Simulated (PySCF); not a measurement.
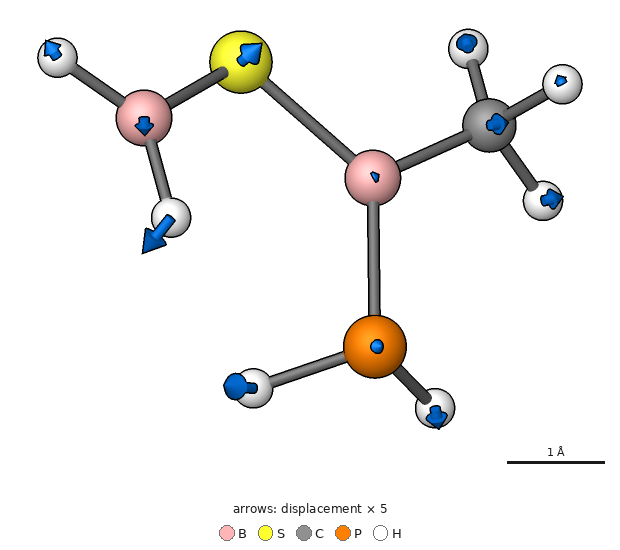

This is a relaxation of CH7B2PS. The starting structure is drawn; blue arrows show the displacements, 5 times their true length. The two geometries are superimposed by the best rigid fit.

The picture is a ball-and-stick view, seen at a tilt.

The start comes from GFN2-xTB. Its atoms were then displaced at random by about 0.01 Å.

All numbers below come from PBE0-D3(BJ)/def2-SVP geometry optimisation, gas phase in PySCF 2.14.0, density-fitted response routines. 

**Describe the change and its energy.**

An H atom moves most after the best rigid fit: 0.12 Å. By element the largest moves are H 0.12 Å, S 0.07 Å, C 0.05 Å, B 0.04 Å, P 0.03 Å. Among the contacts that change: B–H 1.133 → 1.204 Å, H–P 1.368 → 1.420 Å, B–C 1.529 → 1.567 Å, C–H 1.067 → 1.101 Å. Among the angles between lasting bonds that change: B–C–H 110.3° → 106.9°, S–B–H 119.1° → 122.0°, S–B–H 118.6° → 116.1°. The energy falls by 0.216 eV in 5 geometry steps.

The PBE0-D3(BJ)/def2-SVP geometry optimisation behind this (12 atoms in its input) needed 31 s on one thread of Arm Neoverse V1, with a peak memory of 0.47 GiB. The host was shared with other jobs.
